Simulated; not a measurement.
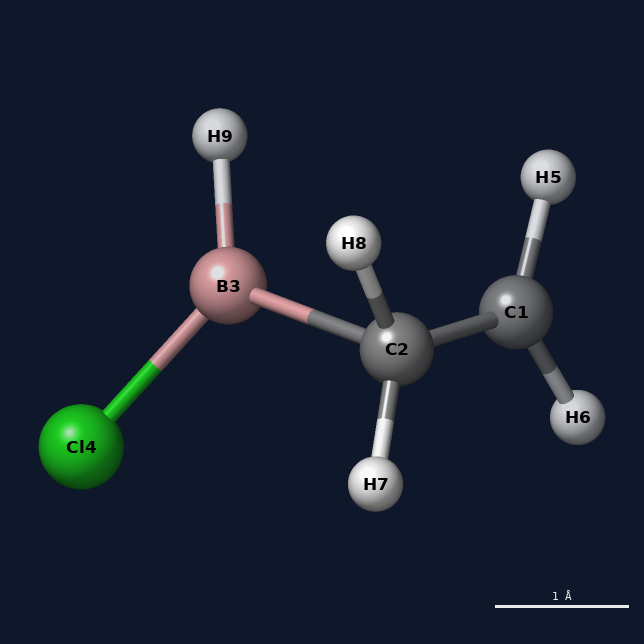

Atoms carry their numbers in the input. The species has charge +1 and is a spin singlet. The geometry was computed by an optimisation with PBE0-D4/def2-TZVP. No frequency run is at hand to confirm it as a minimum.

Estimate the angles C2–C1–H5, C2–C1–H6, C1–C2–B3, C1–C2–H7, C1–C2–H8, B3–C2–H7, B3–C2–H8, C2–B3–Cl4, C2–B3–H9, Cl4–B3–H9.

```json
{"angle": "C2–C1–H5", "degrees": "121.7"}
{"angle": "C2–C1–H6", "degrees": "121.0"}
{"angle": "C1–C2–B3", "degrees": "87.2"}
{"angle": "C1–C2–H7", "degrees": "120.8"}
{"angle": "C1–C2–H8", "degrees": "119.2"}
{"angle": "B3–C2–H7", "degrees": "110.2"}
{"angle": "B3–C2–H8", "degrees": "89.3"}
{"angle": "C2–B3–Cl4", "degrees": "112.7"}
{"angle": "C2–B3–H9", "degrees": "118.3"}
{"angle": "Cl4–B3–H9", "degrees": "128.2"}
```

Time and hardware: the PBE0-D4/def2-TZVP relaxation behind this (9 atoms in its input) needed 47 s on 2 threads of AMD EPYC 7B13. The host was shared, so the time is rough. The program was a development build.
